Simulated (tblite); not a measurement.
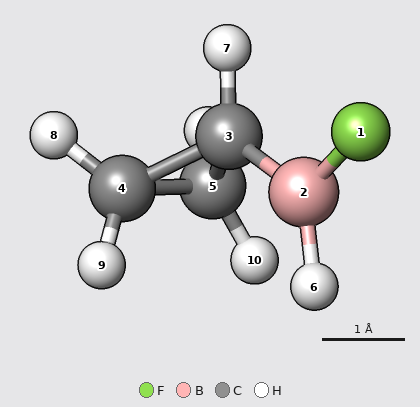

**Figure 1.** The structure as given in the input (ball-and-stick view, seen at an oblique angle; atoms are numbered from 1 in the order of the input).

## C₃H₆BF: molecular dynamics (part 1 of 2)

The run: molecular dynamics of C₃H₆BF, SMILES FBC1CC1. Method and program: GFN2-xTB Langevin dynamics, gas phase (tblite 0.8.0).

### Input file
```
{"job": {"kind": "md", "xc": "GFN2-xTB", "basis": "xTB", "temperature": 400, "steps": 2000, "every": 50}, "charge": 0, "multiplicity": 1}
F      2.433770    -0.467619     1.236046
B      1.551707    -0.424852     0.253797
C      0.125720     0.093536     0.545120
C     -1.070514    -0.502325    -0.179776
C     -0.639034     0.873431    -0.512596
H      1.924983    -0.793099    -0.797767
H     -0.081079     0.405000     1.563552
H     -1.973309    -0.642369     0.394574
H     -0.880214    -1.287008    -0.895590
H     -0.149556     1.042265    -1.459190
H     -1.237051     1.705711    -0.174134
```

The first line tells a small driver script what to run in tblite; the rest is the geometry in Å.

Command:
```bash
OMP_NUM_THREADS=1 python <driver script> task.json out
```

### The program's output
```
t/fs     T/K      E/eV
    0.0   350.9   -420.87646
   25.0   197.4   -420.60706
   50.0   200.7   -420.38828
   75.0   273.4   -420.55818
  100.0   249.3   -420.46392
  125.0   404.7   -420.65569
  150.0   288.0   -420.49546
  175.0   350.6   -420.59708
  200.0   368.6   -420.44896
  225.0   512.2   -420.50520
  250.0   400.2   -420.33490
  275.0   417.4   -420.51331
  300.0   283.0   -420.45510
  325.0   480.4   -420.43396
  350.0   540.4   -420.08918
  375.0   513.7   -420.25270
  400.0   603.1   -420.15128
  425.0   509.7   -420.05845
  450.0   861.6   -420.34450
  475.0   668.8   -419.88805
  500.0  1045.1   -420.11687
  525.0   551.5   -419.74747
  550.0   492.3   -419.76928
  575.0  1074.5   -420.46453
  600.0   454.5   -420.04291
  625.0   672.7   -420.31525
  650.0   517.5   -420.18390
  675.0   642.6   -420.32598
  700.0   526.5   -420.27658
  725.0   461.1   -420.26334
  750.0   478.7   -420.29770
  775.0   401.6   -420.25150
  800.0   222.4   -420.19983
  825.0   392.0   -420.44022
  850.0   355.5   -420.37360
  875.0   375.7   -420.24946
  900.0   381.6   -420.17219
  925.0   424.5   -420.09172
  950.0   479.8   -420.10057
  975.0   478.4   -420.25205
 1000.0   493.0   -420.34382
```

### Trajectory as extended XYZ (Å, eV, eV/Å), 41 frames, from step=0 to step=40
```
11
Properties=species:S:1:pos:R:3:forces:R:3 step=0 time_fs=0.0 energy=-420.87646 temperature=350.9
F     2.4338   -0.4676    1.2360    0.0084  -0.0016   0.0047
B     1.5517   -0.4249    0.2538   -0.0042   0.0030  -0.0036
C     0.1257    0.0935    0.5451    0.0024   0.0041   0.0013
C    -1.0705   -0.5023   -0.1798   -0.0025   0.0004  -0.0030
C    -0.6390    0.8734   -0.5126   -0.0008  -0.0008  -0.0023
H     1.9250   -0.7931   -0.7978   -0.0001  -0.0017  -0.0009
H    -0.0811    0.4050    1.5636   -0.0005  -0.0009   0.0030
H    -1.9733   -0.6424    0.3946   -0.0042  -0.0011   0.0000
H    -0.8802   -1.2870   -0.8956   -0.0009  -0.0007   0.0017
H    -0.1496    1.0423   -1.4592    0.0025   0.0026  -0.0018
H    -1.2371    1.7057   -0.1741   -0.0001  -0.0033   0.0009
11
Properties=species:S:1:pos:R:3:forces:R:3 step=1 time_fs=25.0 energy=-420.60706 temperature=197.4
F     2.4181   -0.4990    1.2533   -0.2831  -0.0762  -0.6011
B     1.5401   -0.5021    0.2418    0.0814   0.4869   0.9892
C     0.1529    0.1172    0.5134    0.3634   0.3658  -1.0384
C    -1.0242   -0.4926   -0.1699   -1.1311   0.5373  -0.7504
C    -0.6767    0.9392   -0.5059    0.7496  -0.2619  -0.0623
H     1.8213   -0.9971   -0.7512    0.4059  -0.3414  -0.5446
H     0.0102    0.4901    1.4848   -0.2770   0.2430   1.2513
H    -1.9839   -0.5740    0.3791    0.8741  -0.4909  -0.4178
H    -0.7594   -1.2631   -0.9384   -0.7072   0.8128   0.8625
H    -0.2572    1.2001   -1.4844   -0.0116  -0.4030   0.4506
H    -1.1863    1.8173   -0.0800   -0.0644  -0.8723  -0.1390
11
Properties=species:S:1:pos:R:3:forces:R:3 step=2 time_fs=50.0 energy=-420.38828 temperature=200.7
F     2.3812   -0.6013    1.2966    0.6219  -0.1557   0.6233
B     1.6101   -0.4685    0.2640   -1.5201   0.6223  -0.7061
C     0.1719    0.1283    0.4880   -0.6368   0.5652   0.4052
C    -1.1129   -0.4490   -0.2309    4.3400   2.9834  -1.1972
C    -0.6231    0.9789   -0.4977   -0.1538  -0.3468  -0.7873
H     1.9797   -0.7796   -0.7956    0.2821  -0.1864  -0.1405
H    -0.0034    0.5020    1.5349   -0.0027  -0.7313  -0.8839
H    -1.8405   -0.5353    0.4333   -3.1859  -0.7500   2.0992
H    -0.9230   -1.1194   -1.0288   -0.1474  -0.6095  -0.1641
H    -0.1532    1.1164   -1.4895   -0.3015  -0.0646   0.6263
H    -1.2050    1.9015   -0.2200    0.7043  -1.3265   0.1252
11
Properties=species:S:1:pos:R:3:forces:R:3 step=3 time_fs=75.0 energy=-420.55818 temperature=273.4
F     2.3547   -0.7161    1.3333    0.3730  -0.2493   0.7741
B     1.6287   -0.4395    0.2964   -0.8766   0.6008  -1.2743
C     0.1714    0.0946    0.4821   -1.6459   0.6909   0.0173
C    -1.1765   -0.3402   -0.2649    1.9712   1.4798   0.7393
C    -0.5361    1.0169   -0.5404   -0.1393  -2.4802   0.6974
H     2.1781   -0.4335   -0.7527   -0.0528  -0.2229   0.1024
H    -0.0032    0.4594    1.5248   -0.0815  -0.5597  -0.7601
H    -2.0882   -0.3396    0.3380    0.5247  -0.2605  -0.3637
H    -1.0437   -1.0700   -1.0452   -0.2325  -0.1802   0.2319
H    -0.0890    1.1401   -1.4881    0.4578   0.1250  -0.7141
H    -1.0935    1.8360   -0.2025   -0.2982   1.0564   0.5497
11
Properties=species:S:1:pos:R:3:forces:R:3 step=4 time_fs=100.0 energy=-420.46392 temperature=249.3
F     2.2694   -0.8420    1.3086    0.3881  -0.1652   0.6014
B     1.5490   -0.4022    0.3156    0.2323  -0.1288  -1.0460
C     0.1267    0.1220    0.5645   -0.2504   0.3192  -1.8908
C    -1.0454   -0.2917   -0.3075   -1.7596   1.4934   0.2176
C    -0.4259    1.0847   -0.5387   -0.5532  -1.2205   0.7937
H     2.0907   -0.4317   -0.7596   -0.3205  -0.0056   0.4706
H    -0.1565    0.3007    1.5723   -0.2038   0.4052   0.6049
H    -2.1249   -0.2906    0.2155    2.5015  -0.2141  -1.2533
H    -0.9326   -0.9343   -1.1741   -0.0721  -0.3076   0.6216
H     0.1016    1.2695   -1.4766    0.1084  -0.3539   0.5868
H    -0.9879    1.9455   -0.2340   -0.0708   0.1779   0.2932
11
Properties=species:S:1:pos:R:3:forces:R:3 step=5 time_fs=125.0 energy=-420.65569 temperature=404.7
F     2.2671   -0.9567    1.2672   -0.0780  -0.0947   0.7659
B     1.4575   -0.4600    0.3684    0.1739   0.1415  -0.5952
C     0.0665    0.1908    0.6130    0.2006  -0.8190   0.1197
C    -0.9893   -0.2051   -0.4279   -0.4475   0.0319  -0.1115
C    -0.3552    1.1484   -0.4509   -0.6531   1.2535  -0.9825
H     1.9319   -0.5276   -0.7098   -0.2068   0.0509  -0.1464
H    -0.3209    0.2871    1.6240    0.0738   0.2554  -0.1577
H    -2.0479   -0.2936   -0.0653    1.2125   0.1337  -0.4318
H    -0.7287   -0.9312   -1.2115   -0.1457   0.4158   0.5430
H     0.3665    1.4506   -1.2449   -0.5398  -0.6880   0.6676
H    -1.0042    2.0228   -0.2514    0.4102  -0.6810   0.3287
11
Properties=species:S:1:pos:R:3:forces:R:3 step=6 time_fs=150.0 energy=-420.49546 temperature=288.0
F     2.2384   -1.0282    1.2474    0.2828  -0.1428   1.3608
B     1.4256   -0.5260    0.3703    0.6179  -0.5500  -1.8320
C     0.0686    0.1175    0.5909    0.1015   0.6405   1.2049
C    -1.0038   -0.0590   -0.4538    0.8469  -0.3093   0.1463
C    -0.3040    1.2318   -0.4032    1.1956   0.2300  -0.4949
H     1.8895   -0.7149   -0.7260   -0.4292   0.2987   0.1322
H    -0.2552    0.2641    1.6556    0.0884   0.0417  -1.0931
H    -1.9667   -0.1800   -0.1018   -1.8500   0.1560   0.7265
H    -0.7813   -0.8440   -1.1515    0.2402   0.3464  -0.7426
H     0.3928    1.4796   -1.2296   -0.2991  -0.4708   0.6320
H    -0.6259    2.1560    0.0485   -0.7951  -0.2405  -0.0401
11
Properties=species:S:1:pos:R:3:forces:R:3 step=7 time_fs=175.0 energy=-420.59708 temperature=350.6
F     2.1790   -1.0584    1.2764    0.7372  -0.3883   0.5721
B     1.5004   -0.6452    0.2488   -1.3288   0.5237  -0.3496
C     0.1598    0.0899    0.5667   -1.0104   0.3755  -0.2900
C    -1.0467    0.0640   -0.4391   -1.2739  -1.7359   1.0219
C    -0.3033    1.2630   -0.3388    1.0275   1.3965   1.7542
H     1.8987   -0.8551   -0.8378    0.0837   0.0013   0.1065
H    -0.1327    0.2250    1.6524    0.3364  -0.2556  -1.3696
H    -2.0687    0.0527   -0.0102    0.7826  -0.1987  -0.1895
H    -0.9482   -0.5705   -1.3110    0.0555   0.1176   0.0961
H     0.3324    1.5687   -1.0999    1.1066   0.2370  -1.3409
H    -0.6218    2.1287    0.2259   -0.5163  -0.0730  -0.0111
11
Properties=species:S:1:pos:R:3:forces:R:3 step=8 time_fs=200.0 energy=-420.44896 temperature=368.6
F     2.0847   -1.1442    1.2365    0.6309  -0.4218  -0.3768
B     1.4942   -0.7101    0.1422   -1.6515   1.0138   1.3220
C     0.1590    0.1028    0.5310    0.3291  -0.5680  -0.5403
C    -1.0437    0.1127   -0.3909   -0.3642   1.1032   0.4698
C    -0.1477    1.3742   -0.1955   -1.5653  -0.5789  -1.3150
H     1.8843   -0.8615   -0.9354    0.3136  -0.1890  -0.1109
H    -0.1881    0.0697    1.5450    0.4502   0.0143   0.5842
H    -2.0436    0.1748    0.1546    1.3867  -0.1759  -0.9669
H    -1.0648   -0.5116   -1.2925    0.1320   0.6451   0.4307
H     0.5045    1.6723   -1.0116   -0.0790  -0.2762   0.0939
H    -0.6730    2.2487    0.2006    0.4174  -0.5667   0.4092
11
Properties=species:S:1:pos:R:3:forces:R:3 step=9 time_fs=225.0 energy=-420.50520 temperature=512.2
F     2.1079   -1.3813    1.1123   -0.2446   0.3338  -0.0912
B     1.4274   -0.7132    0.1934   -0.6666   0.0898   0.1946
C     0.1486    0.1465    0.5297    1.7450   0.2232  -0.2592
C    -1.0108    0.2509   -0.3713   -0.8447   1.0731  -0.0399
C    -0.1479    1.5174   -0.0851   -1.6754  -1.5358  -0.4634
H     1.7289   -0.8994   -0.9150    0.2587   0.0037  -0.2562
H    -0.2128    0.2217    1.5091    0.0743  -0.3983   1.6603
H    -2.0146    0.0712    0.0994    1.0492   0.4855  -0.7167
H    -0.8918   -0.1383   -1.3681   -0.2154  -0.0839  -0.0576
H     0.3500    1.8822   -0.9725    0.2325  -0.0164   0.3901
H    -0.5713    2.2594    0.5910    0.2871  -0.1748  -0.3608
11
Properties=species:S:1:pos:R:3:forces:R:3 step=10 time_fs=250.0 energy=-420.33490 temperature=400.2
F     2.1134   -1.4826    0.9498   -0.4747   0.3095   0.0921
B     1.4026   -0.6808    0.1514   -0.0704   0.0116   1.1672
C     0.2199    0.1710    0.6607   -1.7889   0.4437  -0.2086
C    -1.0222    0.3521   -0.3434    4.4050  -0.4785  -0.2618
C    -0.2239    1.5097    0.0003    2.0988   0.0957  -0.1728
H     1.7865   -0.6901   -0.9121    0.2421   0.1229  -1.2672
H    -0.1017    0.0931    1.7177    0.2987  -0.0414  -0.6720
H    -1.9380    0.2407    0.0089   -3.6864  -0.4029   1.6527
H    -0.8425   -0.1367   -1.2529    0.1215  -0.4365  -1.2037
H     0.5787    1.8999   -0.7189   -1.6602  -0.1977   1.0983
H    -0.7313    2.1503    0.7039    0.5144   0.5735  -0.2241
11
Properties=species:S:1:pos:R:3:forces:R:3 step=11 time_fs=275.0 energy=-420.51331 temperature=417.4
F     2.0607   -1.5041    0.7974   -0.2854   0.0664   0.1503
B     1.3359   -0.6001    0.1442    1.2793  -0.7537  -0.0648
C     0.2076    0.1797    0.7626   -1.5365  -0.9229  -0.3128
C    -0.9456    0.3363   -0.2969   -0.6667  -1.2071  -1.2327
C    -0.1420    1.4686    0.1073    0.2383   1.0061   0.2148
H     1.6980   -0.4474   -0.9564   -0.0134   0.1050  -0.2430
H    -0.1580   -0.0394    1.7619    0.0983   0.2769  -0.0794
H    -2.0233    0.1843   -0.0745    1.0923   0.2871   0.3616
H    -0.7498    0.0179   -1.3403   -0.0696  -0.2419   0.8298
H     0.6179    1.7638   -0.6094   -0.3849   0.6305   0.2581
H    -0.6477    2.1716    0.7298    0.2483   0.7535   0.1181
11
Properties=species:S:1:pos:R:3:forces:R:3 step=12 time_fs=300.0 energy=-420.45510 temperature=283.0
F     2.0279   -1.5612    0.8082   -0.0210  -0.0500   0.3262
B     1.4026   -0.6301    0.1240    0.3179   0.0254  -0.9467
C     0.1436    0.0893    0.6245    2.0646  -0.1150   1.5691
C    -0.9344    0.4165   -0.2332   -4.4451   0.8202  -1.5925
C    -0.0984    1.5625    0.1437   -1.0721  -1.3696   2.2440
H     1.8609   -0.4029   -0.9492   -0.0261  -0.0424   0.1882
H    -0.1598   -0.1562    1.6229    0.0557   0.2378   0.6717
H    -2.0209    0.4411    0.1132    1.4551  -0.2288   0.0038
H    -0.9483    0.0455   -1.2231    0.2765  -0.1242  -1.0417
H     0.5395    2.0067   -0.5369    1.0801   0.6411  -0.8702
H    -0.5074    2.1528    0.9664    0.3144   0.2056  -0.5519
11
Properties=species:S:1:pos:R:3:forces:R:3 step=13 time_fs=325.0 energy=-420.43396 temperature=480.4
F     1.9830   -1.6276    0.8835   -0.4781   1.1562  -0.9641
B     1.5278   -0.6901   -0.0022   -0.9992  -0.6471   0.8327
C     0.1909    0.0991    0.5038    0.9179  -1.5933   0.1031
C    -1.0930    0.5892   -0.2092    1.5733  -0.6265   0.1381
C    -0.0607    1.5428    0.2344    0.4977   0.6531  -1.2649
H     2.1401   -0.6673   -1.0230   -0.3357   0.2641   0.4004
H    -0.0322   -0.2455    1.5359    0.1124   0.4251  -0.5658
H    -2.0157    0.4157    0.2570   -0.8090   0.0942   0.9898
H    -1.1857    0.4156   -1.2369    0.1569  -0.2523  -1.3754
H     0.5399    1.9983   -0.6072   -0.6831  -0.3005   1.3052
H    -0.2787    2.1254    1.0889    0.0468   0.8270   0.4008
11
Properties=species:S:1:pos:R:3:forces:R:3 step=14 time_fs=350.0 energy=-420.08918 temperature=540.4
F     1.8711   -1.5919    0.8225    0.1922   0.3533  -1.6264
B     1.3904   -0.7698   -0.1587   -0.1261  -0.1489   1.2266
C     0.2673    0.0962    0.4943    1.1849  -2.8867   1.0373
C    -1.0039    0.6076   -0.0903    0.8543   0.5773  -2.8575
C     0.0548    1.5126    0.3347    1.0895   4.1708  -0.7372
H     1.8140   -0.6887   -1.2670    0.0150  -0.3558   0.6022
H     0.1641   -0.2423    1.5770   -0.1682   0.3703  -1.2648
H    -1.8317    0.4518    0.4530   -2.7058  -0.2415   2.0561
H    -1.2790    0.6546   -1.1562    0.6764  -0.6259   0.3372
H     0.6519    2.1048   -0.5120   -1.2990  -1.2318   1.9376
H    -0.0981    2.0784    1.2680    0.2868   0.0188  -0.7112
11
Properties=species:S:1:pos:R:3:forces:R:3 step=15 time_fs=375.0 energy=-420.25270 temperature=513.7
F     1.8798   -1.6677    0.7005   -0.2675   0.7943  -1.1391
B     1.2505   -0.7727   -0.1151    0.0400  -1.0935   1.2231
C     0.2329    0.1296    0.6588    3.0636  -0.7315   0.9568
C    -0.8909    0.6033   -0.0607   -5.7195   0.9334  -1.5328
C     0.1123    1.5948    0.2866   -0.1299   0.0256   0.1404
H     1.3368   -0.9099   -1.2882    0.1953   0.1143   0.4091
H     0.2339   -0.0144    1.7243   -0.4507  -0.3512   0.2786
H    -1.9046    0.8096    0.5221    1.8221  -0.8433  -1.2598
H    -1.0876    0.3060   -1.1314    0.2991   0.2482   1.3520
H     0.7587    1.9856   -0.4235    1.0032   0.5473  -1.2241
H    -0.2065    2.3093    1.0015    0.1444   0.3563   0.7958
11
Properties=species:S:1:pos:R:3:forces:R:3 step=16 time_fs=400.0 energy=-420.15128 temperature=603.1
F     1.9410   -1.7747    0.5445   -0.0827  -0.1730   1.6259
B     1.1044   -0.8473    0.1299    0.9536   0.1510  -1.6872
C     0.2495    0.2574    0.7830    0.9720  -1.3045   0.6584
C    -0.8955    0.6666   -0.1346   -2.6109  -0.5145   2.4349
C     0.1044    1.6343    0.2573    1.5634   1.4118  -1.4237
H     1.2173   -0.9307   -1.0443   -0.5969   0.5091  -0.4228
H     0.1712    0.2299    1.8603   -0.6441  -0.1460   0.1379
H    -1.9231    0.6175    0.3585    1.3296   0.3109  -0.9197
H    -0.8057    0.2183   -1.0850   -0.3212  -0.0461  -0.7877
H     0.7495    1.9520   -0.5488    0.3692  -0.2417  -0.4119
H     0.0866    2.4815    0.9028   -0.9320   0.0430   0.7960
11
Properties=species:S:1:pos:R:3:forces:R:3 step=17 time_fs=425.0 energy=-420.05845 temperature=509.7
F     1.8831   -1.7749    0.5337    0.1076  -0.6188   1.5575
B     1.1867   -0.7747    0.0617   -0.1034   0.2079   0.4467
C     0.2235    0.2063    0.8079    0.6427  -1.5644  -0.5861
C    -0.9195    0.7122   -0.1120    1.3085  -1.7143  -0.6581
C     0.1560    1.5685    0.2720    3.1158   4.0596  -0.9790
H     1.4256   -0.7916   -1.0363   -0.2042   0.8213  -1.8705
H    -0.0240   -0.0345    1.8191   -0.1422   0.3092   0.5479
H    -1.7526    0.8060    0.4667   -2.4458   0.3139   0.7456
H    -0.9619    0.1868   -1.0468   -0.2645   0.3447  -0.2877
H     1.0122    1.9847   -0.4037   -1.4519  -1.5044   0.3981
H    -0.0103    2.4836    0.8444   -0.5627  -0.6547   0.6857
11
Properties=species:S:1:pos:R:3:forces:R:3 step=18 time_fs=450.0 energy=-420.34450 temperature=861.6
F     1.8038   -1.7381    0.5995    0.0875   0.1385  -0.2319
B     1.3808   -0.6493   -0.0623    0.3422  -1.0690   0.6562
C     0.1799    0.0361    0.6486    0.9226   0.5511  -1.0592
C    -0.9577    0.7111   -0.0544    0.0949  -0.3267  -2.0416
C     0.1722    1.5595    0.3610   -0.5762   1.2298   1.8152
H     2.1163   -0.4159   -0.9849   -0.8160   0.2704   0.3615
H    -0.1932   -0.3420    1.5955    0.8345   0.2578   0.2205
H    -1.8599    0.7208    0.5289   -0.3127   0.1069  -0.4165
H    -0.9909    0.4577   -1.1556   -0.5459   0.5856   1.3441
H     0.7555    2.1321   -0.3634    0.1361  -1.0264   0.0878
H     0.0542    2.2185    1.2617   -0.1669  -0.7181  -0.7362
11
Properties=species:S:1:pos:R:3:forces:R:3 step=19 time_fs=475.0 energy=-419.88805 temperature=668.8
F     1.9068   -1.7414    0.6686   -0.0746   1.5817  -1.3189
B     1.5247   -0.6520   -0.0815   -1.6140  -0.7691   0.3237
C     0.2184    0.0710    0.4967   -0.9230  -1.6143  -0.0806
C    -1.0690    0.7061   -0.1519    1.0197   0.5746   1.2507
C     0.0354    1.5509    0.5248   -3.2675  -2.0636   2.3448
H     1.9125   -0.3881   -1.1912    0.3404  -0.3699   0.9221
H    -0.2599   -0.4852    1.3548    1.2496   0.7625  -0.2841
H    -2.1127    0.5077    0.3635    2.4184   0.4524  -1.2403
H    -1.0065    0.8794   -1.2101   -0.6307  -0.3590  -0.1749
H     0.5530    2.2259   -0.0132    1.7439   1.4995  -1.9068
H    -0.1570    1.9114    1.5236   -0.2624   0.3051   0.1643
11
Properties=species:S:1:pos:R:3:forces:R:3 step=20 time_fs=500.0 energy=-420.11687 temperature=1045.1
F     2.0435   -1.6266    0.7197   -0.6773   0.3410  -0.6855
B     1.3544   -0.8012   -0.0893   -0.5292   1.1141   2.4206
C     0.1316    0.0363    0.5834   -0.9133  -0.6454  -0.1348
C    -0.9190    0.6840   -0.3887    1.7589   0.9204   1.8997
C    -0.1170    1.5846    0.6015    1.5761  -1.7570  -0.9057
H     1.8325   -0.5327   -1.0864    0.2194  -0.0611  -0.8910
H    -0.2934   -0.4799    1.5122    0.4440   0.6501  -1.3508
H    -1.9811    0.5760   -0.0945    0.9094   0.0593  -0.7152
H    -0.5849    0.7232   -1.4353   -0.6761  -0.0890   0.6872
H     0.8729    2.1701    0.3996   -2.3548  -0.7943  -0.1208
H    -0.6678    1.8782    1.4853    0.2429   0.2620  -0.2037
```

The tblite run behind this (11 atoms in its input) took 19 s of wall time on one thread (processor not recorded).
